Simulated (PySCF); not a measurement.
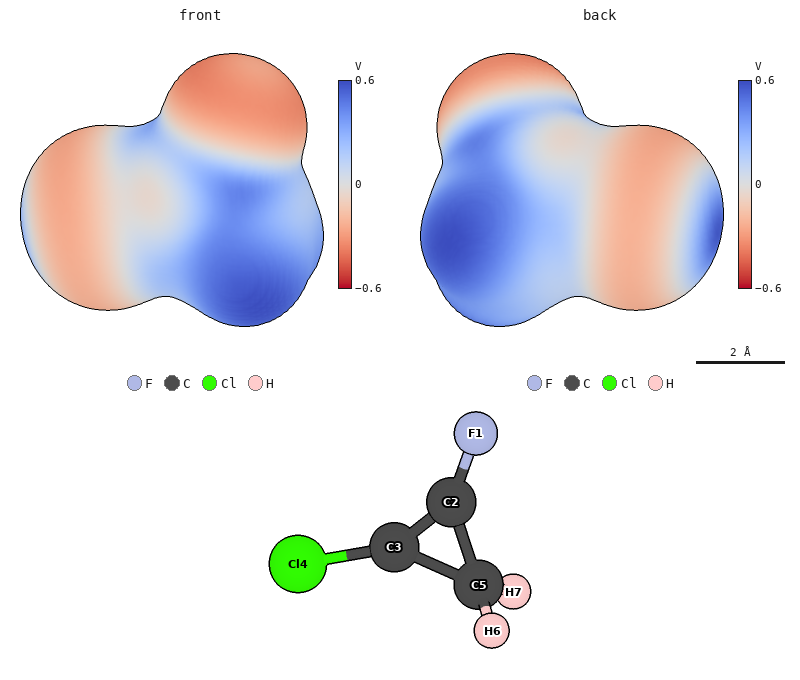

Figure 1: C$_{3}$H$_{2}$ClF (SMILES FC1=C(Cl)C1). The electrostatic potential painted on the density surface at 0.001 e/bohr³, seen from the front and from behind; red is negative and blue positive. The bare structure is drawn below in the same view.

Geometry: GFN2-xTB.

Theory: PBE0/pcSseg-1, SCF density, gas phase, non-relativistic (PySCF).

```xyz
7

F    -0.4751    2.1251   -0.2027
C    -0.1043    0.8674   -0.0836
C     0.8242   -0.0315    0.0074
Cl    2.4311   -0.5034    0.0649
C    -0.6125   -0.5370    0.0396
H    -1.0206   -1.0403   -0.8297
H    -1.0394   -0.8753    0.9770
```

**Where is the surface potential most negative and most positive?**

The most negative region (about −0.4 V) lies over F1, the most positive (about +0.6 V) over Cl4, H6 and H7. Cl4 shows a σ-hole: about +0.5 V at the tip opposite its bond, against about −0.2 V on its flanks.

**What dipole moment does the calculation give?**

Its dipole moment is 0.89 D.

Timing: the PBE0/pcSseg-1 NMR shielding run behind this (7 atoms in its input) took 14 s (wall time) on one thread of Arm Neoverse N1, with a peak memory of 0.44 GiB. The host was shared, so the time is rough.
